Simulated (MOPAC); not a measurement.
**Run report: SnH₃, frequency calculation**

The run: frequency calculation of SnH₃, multiplicity 2. Method and program: PM6-D3H4, unrestricted, dispersion D3H4 (MOPAC 23.2.5).

The geometry was optimised with PM6-D3H4.

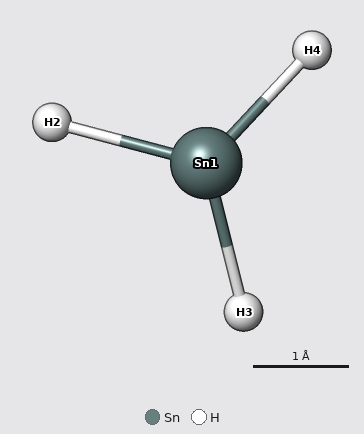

Figure 1. The structure (ball-and-stick view, seen on its broad side; atoms are numbered from 1 in the order of the input). Sticks mark near contacts.

### Key numbers

```tsv
quantity	value
outcome	converged
heat of formation	61.98 kcal/mol
basis functions	7
zero-point energy	0.021219 hartree
wavenumbers, lowest and highest	585 and 2413 cm⁻¹
hardware	1 thread of Arm Neoverse N1, 98 GiB of memory available, shared host
peak memory	0.083 GiB
```

### Notes

MOPAC's energies along a path are heats of formation.

### The input (job.mop)
```
PM6-D3H4 FORCE DOUBLET UHF THERMO(200,600,200) AUX(PRECISION=9) THREADS=1
H3Sn

Sn     0.269558 +1    -0.199008 +1    -0.247397 +1
H      1.130796 +1    -0.030652 +1     1.212550 +1
H     -1.079270 +1    -1.231841 +1    -0.123146 +1
H     -0.082261 +1     1.287148 +1    -1.001775 +1
```

Run as:
```bash
mopac job.mop
```

### The program's output
```
MOPAC v23.2.5
PM6-D3H4 CALCULATION RESULTS

 *  PM6-D3H4   - CORRECT DISPERSION AND HYDROGEN BOND TERMS USING THE D3H4 METHOD
 *  DOUBLET    - SPIN STATE DEFINED AS A DOUBLET
 *  UHF        - UNRESTRICTED HARTREE-FOCK CALCULATION
 *  FORCE      - FORCE CALCULATION SPECIFIED
 *  THREADS=1  - MULTI-THREADING NOT USED
 *  AUX        - OUTPUT AUXILIARY INFORMATION
 *  THERMO     - THERMODYNAMIC QUANTITIES TO BE CALCULATED
PM6-D3H4 FORCE DOUBLET UHF THERMO(200,600,200) AUX(PRECISION=9) THREADS=1
 H3Sn

   ATOM   CHEMICAL          X               Y               Z
  NUMBER   SYMBOL      (ANGSTROMS)     (ANGSTROMS)     (ANGSTROMS)

     1      Sn          0.26955800  *  -0.19900800  *  -0.24739700  *
     2       H          1.13079600  *  -0.03065200  *   1.21255000  *
     3       H         -1.07927000  *  -1.23184100  *  -0.12314600  *
     4       H         -0.08226100  *   1.28714800  *  -1.00177500  *

          CARTESIAN COORDINATES

    NO.       ATOM           X           Y           Z

     1        Sn          0.2696     -0.1990     -0.2474
     2         H          1.1308     -0.0307      1.2126
     3         H         -1.0793     -1.2318     -0.1231
     4         H         -0.0823      1.2871     -1.0018

           Empirical Formula: H3 Sn  =     4 atoms

      MOLECULAR POINT GROUP   :   C3v

 DOUBLET STATE CALCULATION

          UHF CALCULATION, NO. OF ALPHA ELECTRONS =    4
                           NO. OF BETA  ELECTRONS =    3

          HEAT OF FORMATION =      61.978658 KCALS/MOLE

          CARTESIAN COORDINATE DERIVATIVES

   NUMBER  ATOM         X            Y            Z

     1      Sn     -0.000052    -0.000145     0.001166
     2       H      0.000206     0.000139    -0.000242
     3       H      0.000028     0.000120    -0.000316
     4       H     -0.000181    -0.000113    -0.000607

 DIPOLE           X         Y         Z       TOTAL
 POINT-CHG.     0.054     0.083    -0.183     0.208
 HYBRID         0.216     0.330    -0.729     0.829
 SUM            0.271     0.412    -0.912     1.037

          GRADIENT NORM =   0.00143

          MOLECULAR WEIGHT =  121.71

          ROTATIONAL CONSTANTS IN CM(-1)

          A =    3.60918060   B =    3.60917255   C =    2.06199191

           PRINCIPAL MOMENTS OF INERTIA IN UNITS OF 10**(-40)*GRAM-CM**2

          A =        7.7560   B =        7.7560   C =       13.5756

          ORIENTATION OF MOLECULE IN FORCE CALCULATION

    NO.       ATOM         X         Y         Z

     1         Sn      -0.0029   -0.0044    0.0097
     2          H       1.7005   -0.0044    0.0097
     3          H      -0.6804    1.5584    0.0097
     4          H      -0.6804   -1.0366   -1.1637

    FIRST DERIVATIVES WILL BE USED IN THE CALCULATION OF SECOND DERIVATIVES

          ESTIMATED TIME TO COMPLETE CALCULATION =        0.00 SECONDS

    FOR POINT-GROUP C3v  THERE ARE   6 UNIQUE SYMMETRY FUNCTIONS.

 STEP:   1 TIME =     0.00 SECS, INTEGRAL =      0.00 TIME LEFT: 172800.00
 STEP:   2 TIME =     0.00 SECS, INTEGRAL =      0.00 TIME LEFT: 172800.00
 STEP:   3 TIME =     0.00 SECS, INTEGRAL =      0.00 TIME LEFT: 172800.00
 STEP:   4 TIME =     0.01 SECS, INTEGRAL =      0.01 TIME LEFT: 172799.99
 STEP:   5 TIME =     0.00 SECS, INTEGRAL =      0.01 TIME LEFT: 172799.99
 STEP:   6 TIME =     0.00 SECS, INTEGRAL =      0.01 TIME LEFT: 172799.99
 STEP:   7                       INTEGRAL =      0.01 TIME LEFT: 172799.99
 STEP:   8                       INTEGRAL =      0.01 TIME LEFT: 172799.99
 STEP:   9                       INTEGRAL =      0.01 TIME LEFT: 172799.99
 STEP:  10                       INTEGRAL =      0.01 TIME LEFT: 172799.99
 STEP:  11                       INTEGRAL =      0.01 TIME LEFT: 172799.99
 STEP:  12                       INTEGRAL =      0.01 TIME LEFT: 172799.99

(To convert to Hartree/Bohr^2, multiply by (10^(-21) x N x a0^2)/(4.184 x 627.51) =  0.0642)

           FORCE MATRIX IN MILLIDYNES/ANGSTROM

                 Sn  1       H  2       H  3       H  4
 ------------------------------------------------------
    Sn    1   7.251164
     H    2   3.377491   3.427513
     H    3   3.377359   0.143764   3.427513
     H    4   3.376890   0.144096   0.143764   3.427513

          HEAT OF FORMATION =      61.978658 KCALS/MOLE

          ZERO POINT ENERGY      13.315 KCAL/MOL

           NORMAL COORDINATE ANALYSIS (Total motion = 1 Angstrom)

   Root No.       1         2         3         4         5         6

                 1 A1      1 E       1 E       2 A1      2 E       2 E

                 585.5     749.6     749.6    2402.7    2413.4    2413.4

           1    0.0021   -0.0036   -0.0042   -0.0005   -0.0058   -0.0020
           2    0.0032   -0.0036    0.0038   -0.0008    0.0027   -0.0050
           3   -0.0072   -0.0027    0.0005    0.0018   -0.0005   -0.0029
           4   -0.0045    0.0009    0.0011    0.3326    0.4966    0.1732
           5   -0.1362    0.3714   -0.2443   -0.0027    0.0015   -0.0060
           6    0.3012    0.0772   -0.2146    0.0059    0.0026   -0.0021
           7   -0.1232    0.3998    0.0892   -0.1348    0.1581   -0.1335
           8   -0.0583    0.1739    0.0372    0.3041   -0.3735    0.2949
           9    0.3012    0.1507    0.1730    0.0059   -0.0032   -0.0011
          10   -0.1232    0.0279    0.4018   -0.1348    0.0305    0.1993
          11   -0.1876   -0.1201   -0.2451   -0.2053    0.0592    0.3015
          12    0.2427    0.0916   -0.0168   -0.2244    0.0625    0.3410

           MASS-WEIGHTED COORDINATE ANALYSIS (NORMAL COORDINATES)

   Root No.       1         2         3         4         5         6

                 1 A1      1 E       1 E       2 A1      2 E       2 E

                 585.5     749.6     749.6    2402.7    2413.4    2413.4

           1    0.0399   -0.0648   -0.0736   -0.0101   -0.0968   -0.0358
           2    0.0608   -0.0622    0.0693   -0.0154    0.0445   -0.0874
           3   -0.1344   -0.0474    0.0095    0.0340   -0.0086   -0.0501
           4   -0.0078    0.0015    0.0018    0.5768    0.7614    0.2813
           5   -0.2351    0.5933   -0.4099   -0.0047    0.0023   -0.0097
           6    0.5198    0.1194   -0.3543    0.0103    0.0040   -0.0033
           7   -0.2126    0.6471    0.1373   -0.2337    0.2434   -0.2140
           8   -0.1006    0.2814    0.0571    0.5274   -0.5750    0.4726
           9    0.5198    0.2471    0.2806    0.0103   -0.0049   -0.0018
          10   -0.2126    0.0544    0.6592   -0.2337    0.0457    0.3208
          11   -0.3238   -0.1995   -0.3998   -0.3561    0.0892    0.4855
          12    0.4189    0.1474   -0.0296   -0.3891    0.0941    0.5491

          DESCRIPTION OF VIBRATIONS

 VIBRATION          1    1A1         ATOM PAIR     ENERGY CONTRIBUTION    RADIAL
 FREQUENCY           585.49         Sn1 -- H 2         +33.3% ( 37.8%)      0.4%
 TRANSITION DIPOLE   0.1644         Sn1 -- H 3         +33.3% ( 37.8%)      0.4%
 TRAVEL (Ang.)       0.5468         Sn1 -- H 4         +33.3% ( 37.8%)      0.4%
 REDUCED MASS        0.3852
 EFFECTIVE MASS      1.5821
 FORCE CONSTANT      0.0778

 VIBRATION          3    1E          ATOM PAIR     ENERGY CONTRIBUTION    RADIAL
 FREQUENCY           749.58         Sn1 -- H 4         +62.2% ( 61.5%)      0.1%
 TRANSITION DIPOLE   0.2781         Sn1 -- H 2         +29.4% ( 42.3%)      1.5%
 TRAVEL (Ang.)       0.4389         Sn1 -- H 3          +8.4% ( 22.7%)      7.7%
 REDUCED MASS        0.4669
 EFFECTIVE MASS      1.3425
 FORCE CONSTANT      0.1546

 VIBRATION          4    2A1         ATOM PAIR     ENERGY CONTRIBUTION    RADIAL
 FREQUENCY          2402.69         Sn1 -- H 2         +33.3% ( 57.7%)     99.8%
 TRANSITION DIPOLE   0.2596         Sn1 -- H 3         +33.3% ( 57.7%)     99.8%
 TRAVEL (Ang.)       0.2893         Sn1 -- H 4         +33.3% ( 57.7%)     99.8%
 REDUCED MASS        0.3352
 EFFECTIVE MASS      1.0379
 FORCE CONSTANT      1.1402

 VIBRATION          6    2E          ATOM PAIR     ENERGY CONTRIBUTION    RADIAL
 FREQUENCY          2413.40         Sn1 -- H 4         +64.8% ( 80.5%)     99.9%
 TRANSITION DIPOLE   0.1252         Sn1 -- H 3         +27.2% ( 52.2%)     98.3%
 TRAVEL (Ang.)       0.2345         Sn1 -- H 2          +8.0% ( 28.3%)     92.4%
 REDUCED MASS        0.5079
 EFFECTIVE MASS      1.2488
 FORCE CONSTANT      1.7429

      SYMMETRY NUMBER FOR POINT-GROUP C3v =  3

          SYSTEM IS A GROUND STATE

 H3Sn

          MOLECULE IS NOT LINEAR

          THERE ARE  6 GENUINE VIBRATIONS IN THIS SYSTEM
          THIS THERMODYNAMICS CALCULATION IS LIMITED TO
          MOLECULES WHICH HAVE NO INTERNAL ROTATIONS

                    CALCULATED THERMODYNAMIC PROPERTIES
                                          *
   TEMP. (K)   PARTITION FUNCTION   H.O.F.    ENTHALPY  HEAT CAPACITY ENTROPY
                                   KCAL/MOL   CAL/MOLE    CAL/K/MOL  CAL/K/MOL

 298.00  VIB.     0.1122D+01                   223.5951     2.5427     0.9796
         ROT.     0.3398D+03                   888.2803     2.9808    14.5630
         INT.     0.3814D+03                  1111.8754     5.5235    15.5426
         TRA.     0.1298D+28                  1480.4672     4.9680    40.3015
         TOT.                       61.979    2592.3426    10.4915    55.8442

 200.00  VIB.     0.1024D+01                    44.7747     1.0690     0.2717
         ROT.     0.1868D+03                   596.1613     2.9808    13.3743
         INT.     0.1914D+03                   640.9360     4.0498    13.6460
         TRA.     0.7138D+27                   993.6021     4.9680    38.3204
         TOT.                       61.021    1634.5381     9.0179    51.9664

 400.00  VIB.     0.1310D+01                   545.6499     3.7092     1.9007
         ROT.     0.5284D+03                  1192.3226     2.9808    15.4405
         INT.     0.6923D+03                  1737.9725     6.6900    17.3411
         TRA.     0.2019D+28                  1987.2043     4.9680    41.7640
         TOT.                       63.111    3725.1767    11.6580    59.1051

 600.00  VIB.     0.1922D+01                  1460.5787     5.3675     3.7330
         ROT.     0.9708D+03                  1788.4838     2.9808    16.6491
         INT.     0.1866D+04                  3249.0626     8.3483    20.3820
         TRA.     0.3709D+28                  2980.8064     4.9680    43.7783
         TOT.                       65.616    6229.8690    13.3163    64.1604

   *: NOTE: HEATS OF FORMATION ARE RELATIVE TO THE
            ELEMENTS IN THEIR STANDARD STATE AT 298K
              (=  Standard Enthalpy of Formation).

            Hvib:  Zero-point energy is not included.
                   frequencies of less than zero cm-1 are not included.
            Hrot = (3/2)RT
            Htra = (3/2)RT + pV = (5/2)RT

            Heat capacity is Cp, not Cv

           FORCE CONSTANT IN CARTESIAN COORDINATES (Millidynes/A)

    ATOM   CHEMICAL       X               Y               Z
   NUMBER   SYMBOL  FORCE CONSTANT  FORCE CONSTANT  FORCE CONSTANT

      1      Sn        4.795256        4.444199        2.044177
      2       H        3.419666        0.184590        0.101061
      3       H        0.705422        2.898834        0.101061
      4       H        0.705421        1.365084        1.634813

 *                    *
 * JOB ENDED NORMALLY *
 *                    *

 TOTAL JOB TIME:             0.02 SECONDS

 == MOPAC DONE ==
```

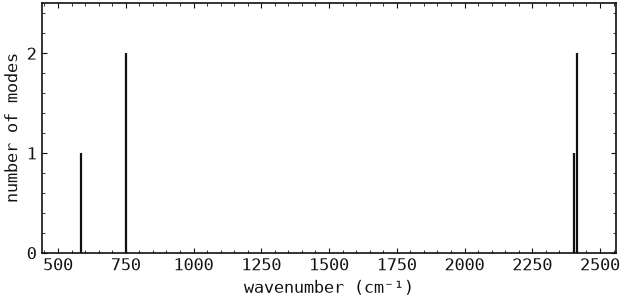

Figure 2. Harmonic vibrational wavenumbers from the force constants; neighbouring modes closer than 8 cm⁻¹ are counted in one stick. 6 modes from 585 to 2413 cm⁻¹, none imaginary.
